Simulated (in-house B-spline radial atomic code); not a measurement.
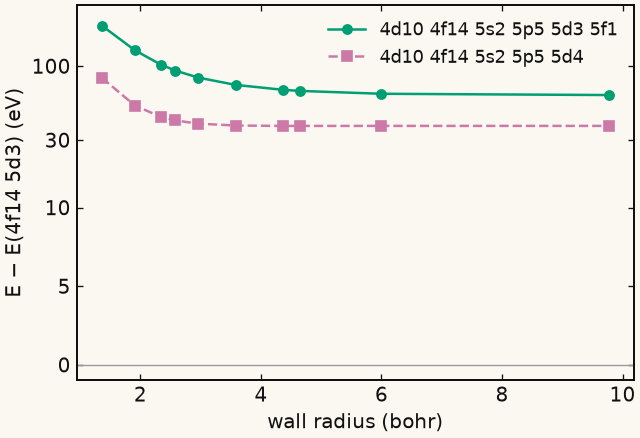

The W³⁺ ion; electrons: [Xe] 4f14 5d3 (high spin). It is put inside a hard spherical wall of varying radius. Theory: scalar-relativistic (spin-free one-electron X2C) Hartree-Fock, spin-polarised, average of configuration, Fermi nucleus, hard spherical wall, basis-set limit (computed with an in-house B-spline radial code). The plot shows the energy of other fillings against the starting one at the same radius, on a scale that is linear within ±10 eV and logarithmic beyond.

**Does confinement change the order of these fillings?**

Against 4f14 5d3: 4d10 4f14 5s2 5p5 5d3 5f1 lies 62.4 eV above it at 9.77 bohr and never crosses it, ending at 193.1 eV at 1.36 bohr; 4d10 4f14 5s2 5p5 5d4 lies 37.8 eV above it at 9.77 bohr and never crosses it, ending at 82.7 eV at 1.36 bohr. At the tightest wall the lowest of the fillings run is 4f14 5d3; others weren't tried.

Run times: 30 timed runs behind this needed 0.19 to 0.32 s of wall time each (median 0.26 s), on one thread (processor not recorded).
